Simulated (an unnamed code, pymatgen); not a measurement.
## Powder indexing, worked

Radiation: Fe Kα (mean) X-rays, λ = 1.93735 Å. One phase. It contains Cd, Cu and S. Its calculated density is 6.23 g/cm³.

Simulated with pymatgen: kinematic powder X-ray diffraction, neutral independent atoms without anomalous dispersion, Lorentz-polarisation factor of an unpolarised beam without monochromator; no thermal factor. In this Laue class inequivalent planes fall at the same angle; a line is named by one strong member, which may differ between radiations. Listed are lines of intensity 1 or more between 0° and 90°.

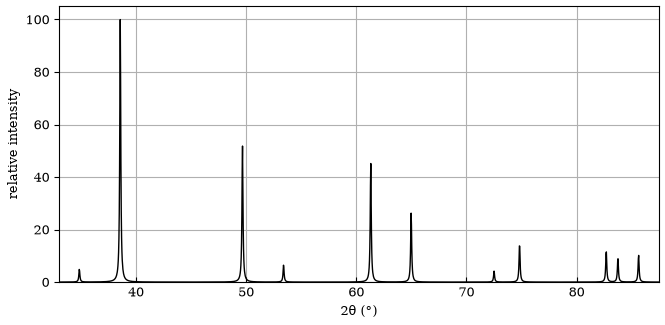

| 2θ (°) | I |
| --- | --- |
| 34.860 | 4.9 |
| 38.573 | 100.0 |
| 49.667 | 52.2 |
| 53.398 | 6.5 |
| 61.312 | 45.4 |
| 64.981 | 26.5 |
| 72.507 | 4.2 |
| 74.820 | 14.7 |
| 82.688 | 12.0 |
| 83.748 | 9.1 |
| 85.625 | 10.4 |

**Task.** Index the lines, give the cell and say what the absences tell of the space group.

A cell with hexagonal axes accounts for every line: 1/d² = 4(h² + hk + k²)/(3a²) + l²/c². Least squares over the listed lines gives 4/(3a²) = 0.092356 and 1/c² = 0.023905 Å⁻².

```
2θ (°)  1/d² obs  hkl  1/d² calc
34.860   0.09562  002    0.09562
38.573   0.11626  101    0.11626
49.667   0.18798  102    0.18798
53.398   0.21514  003    0.21514
61.312   0.27707  110    0.27707
64.981   0.30750  013    0.30750
72.507   0.37269  112    0.37269
74.820   0.39333  201    0.39333
82.688   0.46504  022    0.46504
83.748   0.47483  104    0.47483
85.625   0.49221  113    0.49221
```

Cell: a = 3.7996 Å, c = 6.4678 Å; volume 80.9 Å³.

In the true structure no condition holds for general hkl: the lattice is primitive. The space group sets no further condition on zones or rows. Absences alone leave P3, P-3, P312, P321, P3m1, P31m, P-31m, P-3m1, P6, P-6, P6/m, P622, P6mm, P-6m2, P-62m and P6/mmm; intensities must choose among them.

The cell's mass is ρV/1.6605 = 304 u, which 1 × CdCu2S2 (303.63 u each) matches.

The structure behind the pattern is CdCu₂S₂ in P-3m1 (no. 164):

| site | atom | x | y | z |
| --- | --- | --- | --- | --- |
| 1a | Cd | 0 | 0 | 0 |
| 2d | Cu | 1/3 | 2/3 | 0.3949 |
| 2d | S | 1/3 | 2/3 | 0.7515 |

A made-up structure: cell and coordinates come from a PBEsol relaxation of a made-up starting structure.

What the underlying runs cost (CdCu2S2), all on 4 threads of Arm Neoverse V2, shared host:

| program | run | level | atoms | k-mesh | cutoff | wall time |
| --- | --- | --- | --- | --- | --- | --- |
| pymatgen | X-ray powder pattern | – | – | – | – | 1.3 s |
| unnamed code | cell relaxation | PBEsol, spin-polarised | 5 | 8×8×4 | 420 eV | 24 s |

[Logs are printed without paths, hosts, clocks, repeated set-up lines and the standing remarks that a program may print on its own settings, such as how far it seeks lower states.]

[A formula made up here can match a known compound.]
